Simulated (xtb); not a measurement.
**Single-point calculation of CH5FOSi**

- system: CH5FOSi, SMILES C[SiH](O)F
- method: GFN1-xTB (xtb 6.7.1 later snapshot)

The geometry comes from this level: PBE0-D4/def2-TZVP.

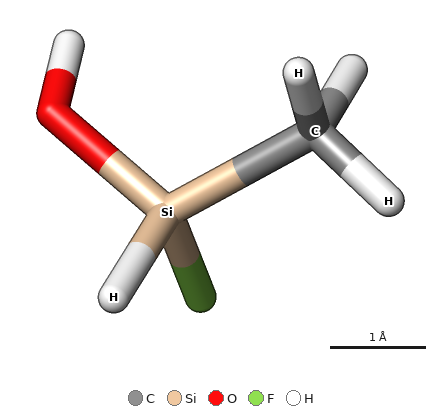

Fig. 1: The input geometry (stick view, seen at a tilt). Bond lengths as drawn: C–H 1.09 Å, C–Si 1.85 Å, F–Si 1.60 Å, H–O 0.96 Å, H–Si 1.48 Å and O–Si 1.63 Å.

## Input (struc.tmol)
```
$coord
     -2.001597911204      0.723198187894      0.381913649787  c
      1.131379030813     -0.112249731803     -0.929178335478  si
      3.212156466639     -0.805023329091      1.244951570903  o
      0.729623256718     -2.492926703606     -2.753708908805  f
     -3.324595171054      1.179567046991     -1.136670263962  h
     -1.855900026995      2.365370190194      1.625353439791  h
     -2.804353568945     -0.840928125458      1.467750280997  h
      2.294127515296      1.923741194869     -2.442659988691  h
      2.786590143373     -2.027865104336      2.509934238728  h
$end
```

## File xtb.inp
```
$scc
   broydamp=0.8
$end
```

Launch command:
```bash
xtb --gfn 1 --input xtb.inp --sp -- struc.tmol | tee out.txt
```

## The program's output
```
* xtb version 6.7.1
   ID    Z sym.   atoms
    1    6 c      1
    2   14 si     2
    3    8 o      3
    4    9 f      4
    5    1 h      5-9

           -------------------------------------------------
          |                Calculation Setup                |
           -------------------------------------------------

          program call               : xtb --gfn 1 --input xtb.inp --sp -- struc.tmol
          coordinate file            : struc.tmol
          omp threads                :                     1

           -------------------------------------------------
          |                 G F N 1 - x T B                 |
           -------------------------------------------------

      * Hamiltonian:
        H0-scaling (s, p, d)           1.850000    2.250000    2.000000
        zeta-weighting                 0.000000
      * Dispersion:
        s8                             2.400000
        a1                             0.630000
        a2                             5.000000
        s9                             0.000000
      * Repulsion:
        kExp                           1.500000
        rExp                           1.000000
      * Coulomb:
        alpha                          2.000000
        third order                    atomic
        anisotropic                    false
      * Halogen bond correction:
        rad-scale                      1.300000
        damping                        0.440000

          ...................................................
          :                      SETUP                      :
          :.................................................:
          :  # basis functions                  32          :
          :  # atomic orbitals                  31          :
          :  # shells                           19          :
          :  # electrons                        26          :
          :  # halogen bonds                     0          :
          :  max. iterations                   250          :
          :  Hamiltonian                  GFN1-xTB          :
          :  restarted?                      false          :
          :  GBSA solvation                  false          :
          :  PC potential                    false          :
          :  electronic temp.          300.0000000     K    :
          :  accuracy                    1.0000000          :
          :  -> integral cutoff          0.2500000E+02      :
          :  -> integral neglect         0.1000000E-07      :
          :  -> SCF convergence          0.1000000E-05 Eh   :
          :  -> wf. convergence          0.2000000E-04 e    :
          :  Broyden damping             0.8000000          :
          :  net charge                          0          :
          :  unpaired electrons                  0          :
          ...................................................

 iter      E             dE          RMSdq      gap      omega  full diag
   1    -16.7733149 -0.167733E+02  0.754E+00    7.90       0.0  T
   2    -16.7783464 -0.503146E-02  0.142E+00    7.74       1.0  T
   3    -16.7764103  0.193609E-02  0.519E-01    7.90       1.0  T
   4    -16.7783295 -0.191925E-02  0.318E-01    7.94       1.0  T
   5    -16.7800098 -0.168030E-02  0.678E-02    7.88       1.0  T
   6    -16.7800849 -0.751047E-04  0.115E-02    7.88       2.9  T
   7    -16.7800867 -0.174155E-05  0.223E-03    7.88      15.0  T
   8    -16.7800867 -0.683384E-07  0.632E-04    7.88      52.7  T
   9    -16.7800867 -0.551892E-08  0.909E-05    7.88     366.6  T
  10    -16.7800867 -0.850875E-10  0.141E-05    7.88    2368.7  T

   *** convergence criteria satisfied after 10 iterations ***

         #    Occupation            Energy/Eh            Energy/eV
      -------------------------------------------------------------
         1        2.0000           -0.8204639             -22.3260
       ...           ...                  ...                  ...
         7        2.0000           -0.5397379             -14.6870
         8        2.0000           -0.5326545             -14.4943
         9        2.0000           -0.5119561             -13.9310
        10        2.0000           -0.5088515             -13.8466
        11        2.0000           -0.5015497             -13.6479
        12        2.0000           -0.4874449             -13.2641
        13        2.0000           -0.4337671             -11.8034 (HOMO)
        14                         -0.1440276              -3.9192 (LUMO)
        15                         -0.1371882              -3.7331
        16                         -0.1172194              -3.1897
        17                         -0.0909165              -2.4740
        18                         -0.0484887              -1.3194
       ...                                ...                  ...
        31                          1.3350081              36.3274
      -------------------------------------------------------------
                  HL-Gap            0.2897395 Eh            7.8842 eV
             Fermi-level           -0.2888974 Eh           -7.8613 eV

 SCC (total)                   0 d,  0 h,  0 min,  0.006 sec
 SCC setup                      ...        0 min,  0.000 sec (  1.302%)
 Dispersion                     ...        0 min,  0.000 sec (  0.583%)
 classical contributions        ...        0 min,  0.000 sec (  0.135%)
 integral evaluation            ...        0 min,  0.001 sec ( 22.172%)
 iterations                     ...        0 min,  0.002 sec ( 34.111%)
 molecular gradient             ...        0 min,  0.002 sec ( 38.621%)
 printout                       ...        0 min,  0.000 sec (  2.804%)

         :::::::::::::::::::::::::::::::::::::::::::::::::::::
         ::                     SUMMARY                     ::
         :::::::::::::::::::::::::::::::::::::::::::::::::::::
         :: total energy             -16.663549110247 Eh    ::
         :: gradient norm              0.043454037132 Eh/a0 ::
         :: HOMO-LUMO gap              7.884212785254 eV    ::
         ::.................................................::
         :: SCC energy               -16.780086747398 Eh    ::
         :: -> electrostatic           0.050732737542 Eh    ::
         :: repulsion energy           0.118780555419 Eh    ::
         :: dispersion energy         -0.002242918268 Eh    ::
         :: halogen bond corr.         0.000000000000 Eh    ::
         :: add. restraining           0.000000000000 Eh    ::
         :: total charge               0.000000000000 e     ::
         :::::::::::::::::::::::::::::::::::::::::::::::::::::

           -------------------------------------------------
          |                Property Printout                |
           -------------------------------------------------

    * Orbital Energies and Occupations

         #    Occupation            Energy/Eh            Energy/eV
      -------------------------------------------------------------
         1        2.0000           -0.8204639             -22.3260
         2        2.0000           -0.7668910             -20.8682
         3        2.0000           -0.6307497             -17.1636
         4        2.0000           -0.6120560             -16.6549
         5        2.0000           -0.5695899             -15.4993
         6        2.0000           -0.5488812             -14.9358
         7        2.0000           -0.5397379             -14.6870
         8        2.0000           -0.5326545             -14.4943
         9        2.0000           -0.5119561             -13.9310
        10        2.0000           -0.5088515             -13.8466
        11        2.0000           -0.5015497             -13.6479
        12        2.0000           -0.4874449             -13.2641
        13        2.0000           -0.4337671             -11.8034 (HOMO)
        14                         -0.1440276              -3.9192 (LUMO)
        15                         -0.1371882              -3.7331
        16                         -0.1172194              -3.1897
        17                         -0.0909165              -2.4740
        18                         -0.0484887              -1.3194
        19                         -0.0436955              -1.1890
        20                         -0.0364062              -0.9907
        21                          0.0064309               0.1750
        22                          0.1100478               2.9946
        23                          0.1439405               3.9168
        24                          0.1608494               4.3769
       ...                                ...                  ...
        31                          1.3350081              36.3274
      -------------------------------------------------------------
                  HL-Gap            0.2897395 Eh            7.8842 eV
             Fermi-level           -0.2888974 Eh           -7.8613 eV

  Mulliken/CM5 charges         n(s)   n(p)   n(d)
     1     -0.17872 -0.28302   0.994  3.185  0.000
     2      0.48360  0.31058   1.065  1.474  0.978
     3     -0.51194 -0.68816   1.651  4.861  0.000
     4     -0.25213 -0.23207   1.765  5.487  0.000
     5      0.04595  0.10108   0.954  0.000  0.000
     6      0.04166  0.09704   0.958  0.000  0.000
     7      0.04567  0.10105   0.954  0.000  0.000
     8     -0.04155  0.04568   1.042  0.000  0.000
     9      0.36745  0.54782   0.633  0.000  0.000

Wiberg/Mayer (AO) data.
largest (>0.10) Wiberg bond orders for each atom

 ---------------------------------------------------------------------------
     #   Z sym  total        # sym  WBO       # sym  WBO       # sym  WBO
 ---------------------------------------------------------------------------
     1   6      3.954 --     2      1.045     6      0.949     5      0.948
                             7      0.940
     2  14      4.718 --     3      1.343     4      1.226     1      1.045
                             8      0.935
     3   8      2.231 --     2      1.343     9      0.828
     4   9      1.287 --     2      1.226
     5   1      0.999 --     1      0.948
     6   1      1.001 --     1      0.949
     7   1      0.999 --     1      0.940
     8   1      0.994 --     2      0.935
     9   1      0.871 --     3      0.828
 ---------------------------------------------------------------------------

Topologies differ in total number of bonds
Writing topology from bond orders to xtbtopo.mol

 dipole moment from electron density (au)
     X       Y       Z
  -0.6232  -0.0811   0.9075  total (Debye):    2.806

           -------------------------------------------------
          | TOTAL ENERGY              -16.663549110247 Eh   |
          | GRADIENT NORM               0.043454037132 Eh/α |
          | HOMO-LUMO GAP               7.884212785254 eV   |
           -------------------------------------------------

------------------------------------------------------------------------
------------------------------------------------------------------------
 total:
 *  cpu-time:     0 d,  0 h,  0 min,  0.011 sec
 * ratio c/w:     1.000 speedup
 SCF:
 *  cpu-time:     0 d,  0 h,  0 min,  0.006 sec
 * ratio c/w:     1.000 speedup
```

## Standard error
```
normal termination of xtb
```

## Summary

```json
{"quantity": "outcome", "value": "converged"}
{"quantity": "electrons treated", "value": "26"}
{"quantity": "total energy", "value": "−16.663549 hartree"}
{"quantity": "dispersion energy", "value": "−0.002243 hartree"}
{"quantity": "basis functions", "value": "32"}
{"quantity": "HOMO", "value": "−11.80 eV"}
{"quantity": "LUMO", "value": "−3.92 eV"}
{"quantity": "dipole moment", "value": "2.81 D"}
{"quantity": "hardware", "value": "1 thread of Arm Neoverse V1, 24 GiB of memory available, shared host"}
{"quantity": "peak memory", "value": "0.075 GiB"}
```

## Remarks

Settings chosen away from the usual ones: method = gfn1-xtb; task = energy; x = {"broyden_damping": 0.8}.
